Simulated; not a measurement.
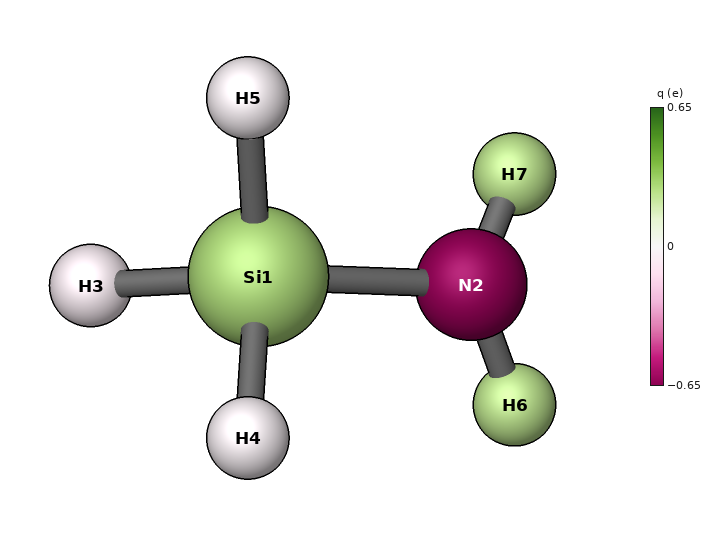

Atoms are coloured by their Mulliken charges. The computed structure is the end point of a PBE0-D4/def2-TZVP optimisation. Properties computed with RKS PBE0-D4/def2-TZVP.

Q: Which atom carries the highest charge (most positive or least negative)?

A: Si1 (0.28 e).

Q: And the lowest?

A: N2 (−0.63 e).

Give the Mulliken charges atom by atom.

| atom | value (e) |
| --- | --- |
| Si1 | 0.28 |
| N2 | −0.63 |
| H3 | −0.05 |
| H4 | −0.03 |
| H5 | −0.03 |
| H6 | 0.24 |
| H7 | 0.24 |

Mulliken values depend strongly on the basis set and can even reverse the polarity of a bond.

Timing: the PBE0-D4/def2-TZVP vibrational analysis behind this (7 atoms in its input) took 26 s on 4 threads of AMD EPYC 7R43. The host was shared with other jobs. The program was a development build.
